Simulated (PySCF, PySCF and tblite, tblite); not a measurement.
# C4H6F2O: telling isomers apart by computed NMR, part 2 of 2

PySCF and tblite. Atoms count from 0.

## Step 8: Couplings, isomer B, conformer 1: B3LYP/pcJ-1+6-31G*

Job settings and geometry (Å):

```
{"job": {"xc": "B3LYP", "basis": {"default": "6-31G*", "H": "pcJ-1", "F": "pcJ-1"}, "nuclei": ["H", "F", "P", "Si", "B"], "kind": "j"}, "charge": 0, "multiplicity": 1}
F      0.977312     1.918852    -0.269511
C      0.718749     0.739130     0.383193
C      1.159338    -0.458769    -0.477946
O      0.156487    -1.445027    -0.299171
C     -1.048928    -0.801201    -0.169013
F     -1.573867    -0.522075    -1.420626
C     -0.789069     0.519202     0.569366
H      1.257391     0.796214     1.334108
H      1.209117    -0.141982    -1.527000
H      2.109682    -0.896622    -0.177180
H     -1.767737    -1.474141     0.309681
H     -1.061796     0.436771     1.618293
H     -1.351066     1.330134     0.108078
```

What it wrote:

```text
coarse grid: 11328 points
cycle   1  E = -430.8405803156  dE =  9.776e-01  |g| = 8.602e-01  |ddm| = 3.127e+00
cycle   2  E = -430.7001076252  dE =  1.405e-01  |g| = 1.293e+00  |ddm| = 1.272e+00
cycle   3  E = -430.9617150508  dE = -2.616e-01  |g| = 8.169e-02  |ddm| = 7.905e-01
cycle   4  E = -430.9628859571  dE = -1.171e-03  |g| = 4.058e-02  |ddm| = 9.295e-02
cycle   5  E = -430.9632570239  dE = -3.711e-04  |g| = 6.928e-03  |ddm| = 3.464e-02
cycle   6  E = -430.9632630992  dE = -6.075e-06  |g| = 3.662e-03  |ddm| = 6.023e-03
cycle   7  E = -430.9632652180  dE = -2.119e-06  |g| = 4.438e-04  |ddm| = 2.330e-03
final grid: 111480 points
cycle   8  E = -430.9435489325  dE = -9.737e-05  |g| = 8.177e-03  |ddm| = 2.148e-02
cycle   9  E = -430.9435345564  dE =  1.438e-05  |g| = 1.250e-02  |ddm| = 1.315e-02
cycle  10  E = -430.9435615324  dE = -2.698e-05  |g| = 8.341e-04  |ddm| = 7.538e-03
cycle  11  E = -430.9435616450  dE = -1.126e-07  |g| = 3.057e-04  |ddm| = 8.240e-04
cycle  12  E = -430.9435616621  dE = -1.709e-08  |g| = 6.759e-05  |ddm| = 2.392e-04
cycle  13  E = -430.9435616628  dE = -6.576e-10  |g| = 3.217e-05  |ddm| = 6.731e-05
cycle  14  E = -430.9435616630  dE = -1.855e-10  |g| = 3.607e-06  |ddm| = 2.378e-05
converged SCF energy = -430.9435616630

Indirect spin-spin couplings (Hz)
  i      j    bonds     total        FC       PSO       DSO        SD
  0 F    5 F    4     -0.469     0.003     0.338    -0.293    -0.517
  0 F    7 H    2     65.492    61.448     8.682    -0.865    -3.773
  0 F    8 H    3     25.312    25.219     0.080     0.751    -0.737
  0 F    9 H    3      6.821     6.830     1.232    -1.031    -0.210
  0 F   10 H    4      0.983     1.370     1.217    -1.633     0.029
  0 F   11 H    3     14.317    14.755     1.193    -1.369    -0.262
  0 F   12 H    3     31.115    30.896     0.134     0.741    -0.656
  5 F    7 H    4      0.694     0.984     1.489    -1.660    -0.119
  5 F    8 H    4      2.327     1.804     0.014     0.748    -0.238
  5 F    9 H    4     -0.993    -0.545     1.375    -1.708    -0.115
  5 F   10 H    2     68.633    71.357     1.862    -0.727    -3.859
  5 F   11 H    3     25.921    27.333     0.475    -1.658    -0.230
  5 F   12 H    3     18.262    18.279     0.013     0.820    -0.850
  7 H    8 H    3      6.253     7.035     1.516    -2.299         -
  7 H    9 H    3      8.086     7.902    -0.319     0.502         -
  7 H   10 H    4     -0.222     0.217     0.882    -1.320         -
  7 H   11 H    3     11.021    10.793    -0.486     0.714         -
  7 H   12 H    3      2.451     3.109     1.255    -1.914         -
  8 H    9 H    2    -10.434   -10.019     1.508    -1.923         -
  8 H   10 H    4     -1.304    -0.548     1.516    -2.272         -
  8 H   11 H    4     -1.189    -0.519     1.440    -2.110         -
  8 H   12 H    4     -0.496    -0.303     0.350    -0.543         -
  9 H   10 H    4     -1.044    -0.388     1.391    -2.047         -
  9 H   11 H    4     -0.280     0.188     0.934    -1.402         -
  9 H   12 H    4     -1.347    -0.675     1.447    -2.119         -
 10 H   11 H    3      5.644     5.469    -0.331     0.507         -
 10 H   12 H    3      0.110     0.579     0.937    -1.406         -
 11 H   12 H    2    -15.927   -15.583     1.620    -1.964         -
```

It took 26 s on 1 thread of Arm Neoverse V1, shared host.

This run: HOMO -8.10 eV, LUMO 0.91 eV; dipole 2.50 D.

## Step 9: Boltzmann average, isomer B: properties at CAM-B3LYP/pcSseg-1

Job settings and geometry (Å):

```
{"job": {"study": "conf", "smiles": "F[C@@H]1CO[C@H](F)C1", "search": {"seed": 8437, "n_embed": 60, "ff_keep": 14, "window": 2.5, "nmax": 6, "temps": [250, 298.15, 350], "t_ref": 298.15, "order": 0.002}, "level": {"nmr": {"xc": "CAM-B3LYP", "basis": "pcSseg-1"}, "j": {"xc": "B3LYP", "basis": {"default": "6-31G*", "H": "pcJ-1", "F": "pcJ-1"}, "nuclei": ["H", "F", "P", "Si", "B"]}}, "kind": "conf"}, "charge": 0, "multiplicity": 1}
F      0.977312     1.918852    -0.269511
C      0.718749     0.739130     0.383193
C      1.159338    -0.458769    -0.477946
O      0.156487    -1.445027    -0.299171
C     -1.048928    -0.801201    -0.169013
F     -1.573867    -0.522075    -1.420626
C     -0.789069     0.519202     0.569366
H      1.257391     0.796214     1.334108
H      1.209117    -0.141982    -1.527000
H      2.109682    -0.896622    -0.177180
H     -1.767737    -1.474141     0.309681
H     -1.061796     0.436771     1.618293
H     -1.351066     1.330134     0.108078
```

What it wrote:

```text
conformer  sym    E(xTB)   E(DFT)   G(298.15 K)  weight  dipole/D
    1     C1      0.000    0.000    0.000   1.0000    2.484

mean shielding (ppm) by class
class atoms           250 K   298.15 K      350 K
  0 F  0            386.132    386.132    386.132
  1 C  1             88.777     88.777     88.777
  2 C  2            107.463    107.463    107.463
  3 O  3            226.842    226.842    226.842
  4 C  4             66.297     66.297     66.297
  5 F  5            310.882    310.882    310.882
  6 C  6            137.563    137.563    137.563
  7 H  7             26.285     26.285     26.285
  8 H  8             27.337     27.337     27.337
  9 H  9             27.265     27.265     27.265
 10 H  10            25.741     25.741     25.741
 11 H  11            29.233     29.233     29.233
 12 H  12            29.217     29.217     29.217
```

It took 45 s on 1 thread of Arm Neoverse V1, shared host. This counts the runs that the step sums up.

The search (ETKDG and KDG, MMFF94s, GFN2-xTB) embedded 60 structures, kept 2 distinct ones after the force field and 1 after xTB; 1 was carried on (window 2.5 kcal/mol at the search's own energies). Energies: CAM-B3LYP/pcSseg-1 with D3(BJ).

Conformer by conformer (298 K):

```
no.  group  mirror pair  ΔE xTB  ΔE DFT    ΔG  weight (%)  μ (D)     A, B, C (GHz)
  1     C1           no    0.00    0.00  0.00       100.0   2.48  4.43, 2.22, 1.91
```

Energies in kcal/mol. ΔG holds xTB vibrations and rotation, symmetry numbers and mirror pairs.

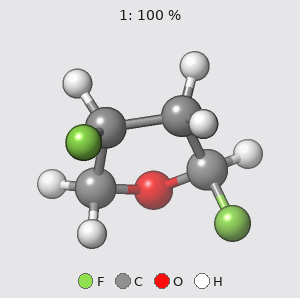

The one conformer.

Shifts against references run at the same level (19F CFCl3 183.2, 1H TMS 31.78, 17O H2O 340.2, 13C TMS 185.1 ppm of shielding), by class of atoms, at 298 K:

```
atoms                              environment  average
   C4                 sp3 CH bonded to F and O    118.8
   C1                       sp3 CH bonded to F     96.3
   C2                      sp3 CH2 bonded to O     77.6
   C6                        sp3 CH2 in a ring     47.5
  H10  hydrogen on an sp3 CH bonded to F and O     6.04
   H7        hydrogen on an sp3 CH bonded to F     5.49
   H9       hydrogen on an sp3 CH2 bonded to O     4.51
   H8       hydrogen on an sp3 CH2 bonded to O     4.44
  H12         hydrogen on an sp3 CH2 in a ring     2.56
  H11         hydrogen on an sp3 CH2 in a ring     2.54
   F5                fluorine on an sp3 carbon   -127.7
   F0                fluorine on an sp3 carbon   -202.9
   O3                             ether oxygen    113.3
```

Couplings (Hz, B3LYP/pcJ-1+6-31G*; one pair named for each class), from conformers that hold 100 % of the weight:

```
   pair  bonds  average
 F5–H10      2     68.6
  F0–H7      2     65.5
H11–H12      2    -15.9
  H8–H9      2    -10.4
 F0–H12      3     31.1
 F5–H11      3     25.9
  F0–H8      3     25.3
 F5–H12      3     18.3
 F0–H11      3     14.3
 H7–H11      3     11.0
  H7–H9      3      8.1
  F0–H9      3      6.8
  F5–H8      4      2.3
 H9–H12      4     -1.4
 H8–H10      4     -1.3
 H8–H11      4     -1.2
 H9–H10      4     -1.0
  F5–H9      4     -1.0
 F0–H10      4      1.0
  F5–H7      4      0.7
```

Effective distances for nuclear Overhauser effects, ⟨r⁻⁶⟩^(−1/6) over all pairs of two classes (Å): H11···H12 1.78; H8···H9 1.79; H7···H11 2.36; H7···H9 2.42; H10···H11 2.42; H10···H12 2.84; H7···H12 2.93; H7···H8 3.01.

## Step 10: Shieldings, isomer B, conformer 1: LC-wPBE/pcSseg-1 in benzene

Job settings and geometry (Å):

```
{"job": {"xc": "LC-wPBE", "basis": "pcSseg-1", "solvent": "benzene", "scf": {"damp": 0.3}, "kind": "nmr", "pop": false}, "charge": 0, "multiplicity": 1}
F      0.831532     1.858934    -0.463612
C      0.698526     0.752307     0.333742
C      1.185540    -0.483522    -0.442362
O      0.124222    -1.426386    -0.376739
C     -1.073460    -0.775527    -0.204643
F     -1.580128    -0.377067    -1.422977
C     -0.778961     0.484067     0.618067
H      1.284006     0.956414     1.237994
H      1.390997    -0.202150    -1.483151
H      2.074345    -0.942299    -0.000168
H     -1.812868    -1.464869     0.221927
H     -0.953287     0.301734     1.678555
H     -1.394851     1.318850     0.285639
```

What it wrote:

```text
damping 0.30 in the first 6 cycles
final grid: 111480 points
cycle   1  E = -430.4963118497  dE =  1.380e+00  |g| = 9.604e-01  |ddm| = 3.050e+00
cycle   2  E = -430.6268323198  dE = -1.305e-01  |g| = 4.812e-01  |ddm| = 6.722e-01
cycle   3  E = -430.6535046405  dE = -2.667e-02  |g| = 2.175e-01  |ddm| = 3.115e-01
cycle   4  E = -430.6593364793  dE = -5.832e-03  |g| = 1.040e-01  |ddm| = 1.415e-01
cycle   5  E = -430.6605864614  dE = -1.250e-03  |g| = 4.692e-02  |ddm| = 6.918e-02
cycle   6  E = -430.6605663457  dE =  2.012e-05  |g| = 5.076e-02  |ddm| = 4.258e-02
cycle   7  E = -430.6605078336  dE =  5.851e-05  |g| = 5.508e-02  |ddm| = 4.674e-02
cycle   8  E = -430.6609251162  dE = -4.173e-04  |g| = 6.099e-04  |ddm| = 2.359e-02
cycle   9  E = -430.6609252132  dE = -9.696e-08  |g| = 4.896e-04  |ddm| = 9.697e-04
cycle  10  E = -430.6609252540  dE = -4.079e-08  |g| = 2.998e-05  |ddm| = 4.774e-04
cycle  11  E = -430.6609252544  dE = -4.014e-10  |g| = 2.029e-05  |ddm| = 7.048e-05
converged SCF energy = -430.6609252544

GIAO shielding tensors (ppm)
atom      isotropic    diamagn.    paramagn.     s11        s22        s33       span
  0 F      384.036     473.378     -89.342    356.683    389.629    405.796     49.113
  1 C       96.124     245.007    -148.883     58.111     87.636    142.625     84.514
  2 C      111.278     245.107    -133.829     71.119    107.871    154.845     83.725
  3 O      238.143     397.124    -158.981    180.696    204.697    329.036    148.340
  4 C       73.583     241.898    -168.315     47.044     76.902     96.803     49.759
  5 F      323.034     475.307    -152.273    226.708    362.710    379.684    152.976
  6 C      143.446     249.558    -106.111    115.724    151.037    163.577     47.853
  7 H       26.165      29.358      -3.194     22.849     25.347     30.298      7.449
  8 H       27.149      28.816      -1.668     23.637     26.092     31.717      8.079
  9 H       26.981      28.399      -1.419     22.846     26.041     32.055      9.210
 10 H       25.602      28.037      -2.435     22.179     24.329     30.297      8.118
 11 H       29.164      29.863      -0.699     24.958     27.424     35.110     10.151
 12 H       29.109      29.368      -0.260     25.890     27.161     34.274      8.384
```

It took 19 s on 1 thread of Arm Neoverse V1, shared host.

Key values: HOMO -11.30 eV, LUMO 3.50 eV; dipole 3.10 D.

## Step 11: The ensemble, isomer B: properties at LC-wPBE/pcSseg-1 in benzene

Job settings and geometry (Å):

```
{"job": {"study": "conf", "smiles": "F[C@@H]1CO[C@H](F)C1", "search": {"seed": 8437, "n_embed": 60, "ff_keep": 14, "window": 2.5, "nmax": 6, "temps": [250, 298.15, 350], "t_ref": 298.15, "order": 0.002}, "level": {"nmr": {"xc": "LC-wPBE", "basis": "pcSseg-1", "solvent": "benzene", "scf": {"damp": 0.3}}, "alter": {"geometry": "GFN1-xTB"}, "change": "LC-wPBE/pcSseg-1; solvent benzene; damp 0.3; GFN1-xTB geometries"}, "kind": "conf"}, "charge": 0, "multiplicity": 1}
F      0.831532     1.858934    -0.463612
C      0.698526     0.752307     0.333742
C      1.185540    -0.483522    -0.442362
O      0.124222    -1.426386    -0.376739
C     -1.073460    -0.775527    -0.204643
F     -1.580128    -0.377067    -1.422977
C     -0.778961     0.484067     0.618067
H      1.284006     0.956414     1.237994
H      1.390997    -0.202150    -1.483151
H      2.074345    -0.942299    -0.000168
H     -1.812868    -1.464869     0.221927
H     -0.953287     0.301734     1.678555
H     -1.394851     1.318850     0.285639
```

What it wrote:

```text
conformer  sym    E(xTB)   E(DFT)   G(298.15 K)  weight  dipole/D
    1     C1      0.000    0.000    0.000   1.0000    3.103

mean shielding (ppm) by class
class atoms           250 K   298.15 K      350 K
  0 F  0            384.036    384.036    384.036
  1 C  1             96.124     96.124     96.124
  2 C  2            111.278    111.278    111.278
  3 O  3            238.143    238.143    238.143
  4 C  4             73.583     73.583     73.583
  5 F  5            323.034    323.034    323.034
  6 C  6            143.446    143.446    143.446
  7 H  7             26.165     26.165     26.165
  8 H  8             27.148     27.148     27.148
  9 H  9             26.981     26.981     26.981
 10 H  10            25.602     25.602     25.602
 11 H  11            29.164     29.164     29.164
 12 H  12            29.108     29.108     29.108
```

Run time: 19 s. Hardware: 1 thread of Arm Neoverse V1, shared host. This counts the runs that the step sums up.

Against the first level, at 298 K (shieldings, ppm; largest changes first):

```
atoms  CAM-B3LYP/pcSseg-1  LC-wPBE/pcSseg-1 in benzene  change
   F5               310.9                        323.0   +12.2
   O3               226.8                        238.1   +11.3
   C1                88.8                         96.1    +7.3
   C4                66.3                         73.6    +7.3
   C6               137.6                        143.4    +5.9
   C2               107.5                        111.3    +3.8
   F0               386.1                        384.0    -2.1
   H9               27.27                        26.98   -0.28
   H8               27.34                        27.15   -0.19
  H10               25.74                        25.60   -0.14
```

Weights: from CAM-B3LYP/pcSseg-1 energies 1: 100 %; from LC-wPBE/pcSseg-1 in benzene energies 1: 100 % (with a dispersion term where the level has one and the same thermal terms, so they don't follow from the SCF energies alone). Times: 45 s and 19 s.

## Step 12: The test of assignment

Job settings and geometry (Å):

```
{"job": {"study": "set", "relation": "diastereomers", "members": [{"smiles": "[F:1][C@H:2]1[CH2:3][O:4][C@H:5]([F:6])[CH2:7]1"}, {"smiles": "[F:1][C@@H:2]1[CH2:3][O:4][C@H:5]([F:6])[CH2:7]1"}], "charge": 0, "search": {"seed": 8437, "n_embed": 60, "ff_keep": 14, "window": 2.5, "nmax": 6, "temps": [250, 298.15, 350], "t_ref": 298.15, "order": 0.002}, "level": {"nmr": {"xc": "CAM-B3LYP", "basis": "pcSseg-1"}, "j": {"xc": "B3LYP", "basis": {"default": "6-31G*", "H": "pcJ-1", "F": "pcJ-1"}, "nuclei": ["H", "F", "P", "Si", "B"]}}, "dp4": {"C": [2.5, 10], "H": [0.15, 10]}, "second_levels": [{"nmr": {"xc": "LC-wPBE", "basis": "pcSseg-1", "solvent": "benzene", "scf": {"damp": 0.3}}, "wide": true, "alter": {"geometry": "GFN1-xTB"}, "change": "LC-wPBE/pcSseg-1; solvent benzene; damp 0.3; GFN1-xTB geometries"}], "kind": "set"}, "charge": 0, "multiplicity": 1}
F      0.898217    -1.763530    -0.978518
C      0.624487    -0.890336     0.051078
C      1.212910     0.497182    -0.252586
O      0.122711     1.311091    -0.660754
C     -0.999233     0.877496    -0.009298
F     -1.062281     1.449076     1.258356
C     -0.884854    -0.642130     0.153163
H      1.058433    -1.342422     0.946999
H      1.681891     0.920149     0.642366
H      1.931386     0.465579    -1.071707
H     -1.889987     1.232497    -0.536567
H     -1.392866    -1.152095    -0.663559
H     -1.305202    -0.962072     1.103300
```

What it wrote:

```text
isomer  G rel   conformers  SMILES
A     0.000      1   F[C@H]1CO[C@H](F)C1
B     1.318      1   F[C@@H]1CO[C@H](F)C1

signals of isomer B at the second level: probabilities [0.34041, 0.65959]
```

The 2 candidates (diastereomers), with energies and dipoles from their ensembles above, at 298 K; shieldings at CAM-B3LYP/pcSseg-1:

```
isomer                SMILES  conformers    ΔE    ΔG  μ rms (D)
     A   F[C@H]1CO[C@H](F)C1           1  0.00  0.00       1.19
     B  F[C@@H]1CO[C@H](F)C1           1  1.22  1.32       2.48
```

Energies in kcal/mol.

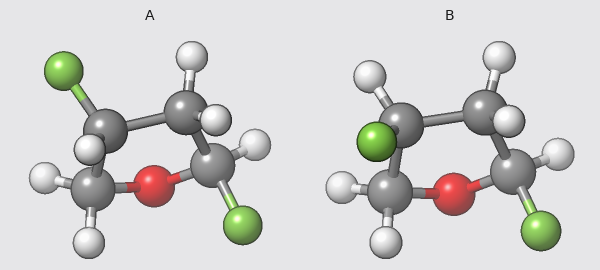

The leading conformer of each candidate.

The signals of isomer B, computed at a second level (LC-wPBE/pcSseg-1 in benzene on GFN1-xTB geometries), stand in for a spectrum. The test takes 4 C values, 6 H values (hydrogens on carbon alone). Each candidate's shieldings are matched to them by assigned atoms (like hydrogens of one group may swap) by a straight-line fit, or by a shift alone where signals are few or close (slope 1; a small slope inflates the errors), and the errors are weighed by Student-t tails (C: width 2.5 ppm, H: width 0.15 ppm).

```
candidate  C slope  C mean error  C largest  H slope  H mean error  H largest  P(C)  P(H)  P(all)
        A     1.04           0.4        0.8     1.02          0.09       0.15  74.4  15.1    34.0
        B     1.03           1.0        2.1     0.98          0.05       0.13  25.6  84.9    66.0
```

Errors in ppm, probabilities in per cent.

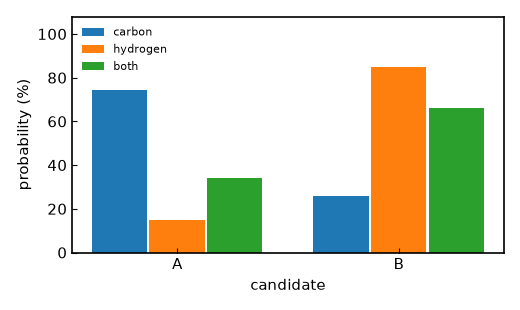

Probabilities for the signals of isomer B.

## Step 13: Outcome

This closing draws on all 2 parts.

```
                                                         quantity                                                 value
                                             conformers, isomer A  1; the first in weight is no. 1 (C1), 100 % at 298 K
                                root-mean-square dipole, isomer A                                                1.19 D
               averaged 13C shifts, isomer A (CAM-B3LYP/pcSseg-1)                           120.5, 97.5, 80.6, 48.4 ppm
                averaged 1H shifts, isomer A (CAM-B3LYP/pcSseg-1)                6.26, 5.55, 4.57, 4.49, 2.70, 2.43 ppm
               averaged 19F shifts, isomer A (CAM-B3LYP/pcSseg-1)                                    -128.1, -186.8 ppm
                                             conformers, isomer B  1; the first in weight is no. 1 (C1), 100 % at 298 K
                                root-mean-square dipole, isomer B                                                2.48 D
               averaged 13C shifts, isomer B (CAM-B3LYP/pcSseg-1)                           118.8, 96.3, 77.6, 47.5 ppm
                averaged 1H shifts, isomer B (CAM-B3LYP/pcSseg-1)                6.04, 5.49, 4.51, 4.44, 2.56, 2.54 ppm
               averaged 19F shifts, isomer B (CAM-B3LYP/pcSseg-1)                                    -127.7, -202.9 ppm
                                            lowest in free energy                                              isomer A
signals of B (LC-wPBE/pcSseg-1 in benzene on GFN1-xTB geometries)                                      best fit B, 66 %
```

The search found one conformer for isomer A in the window, so the averages are its own values. The search found one conformer for isomer B in the window, so the averages are its own values. Between CAM-B3LYP/pcSseg-1 and LC-wPBE/pcSseg-1 in benzene, F5 of isomer B changes most, by 12.2 ppm of raw shielding (the geometries differ too). The test names the right isomer, B, with 66 %, which is no clear verdict. Carbon and hydrogen point to different candidates. The stand-in spectrum is computed, so it shares conformers and some errors with the candidates; a measured one would test harder.
